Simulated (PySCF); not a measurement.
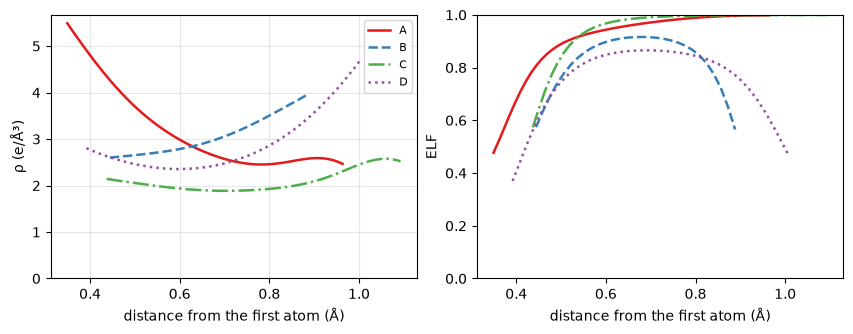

The picture shows: CH3NO (formaldoxime). Electron density and ELF along straight lines between neighbouring atoms. The curves leave out the atomic cores.

Geometry: PBE0-D3(BJ)/def2-SVP.

These are results of wB97X-D/def2-SVPD, SCF density, in a methanol solvent model in PySCF 2.14.0, not measurements.

```
atom    x (Å)    y (Å)    z (Å)
   C  -0.8693   0.1351   0.1968
   N   0.3054  -0.0959  -0.2242
   O   1.2532   0.0777   0.7403
   H  -1.0777   0.4420   1.2318
   H  -1.6847   0.0148  -0.5205
   H   2.0775  -0.1228   0.2839
```

### Which curve belongs to which contact (C–H, C–N, N–O and O–H)? The first atom named is at distance zero.

Curve A: O–H (0.96 Å): the density is about 3.9 e/Å³ at the midpoint; the ELF climbs to about 1 towards the hydrogen, as it does in any bond to H (an ordinary covalent bond to hydrogen). Curve B: C–N (1.27 Å): ρ at the midpoint is about 2.9 e/Å³; the ELF peaks at about 0.90 between the atoms: a multiple bond. Curve C: C–H (1.09 Å): the density is about 2 e/Å³ at the midpoint; the ELF climbs to about 1 towards the hydrogen: a covalent bond by its length. Curve D: N–O (1.36 Å): ρ at the midpoint is about 2.4 e/Å³; the ELF peaks at about 0.85 between the atoms (a shared electron pair).

Timing: the TDDFT wB97X-D/def2-SVPD run behind this (6 atoms in its input) took 3.6 s of wall time on one thread of Arm Neoverse V1, with a peak memory of 0.39 GiB. The host was shared with other jobs, which can slow a run.
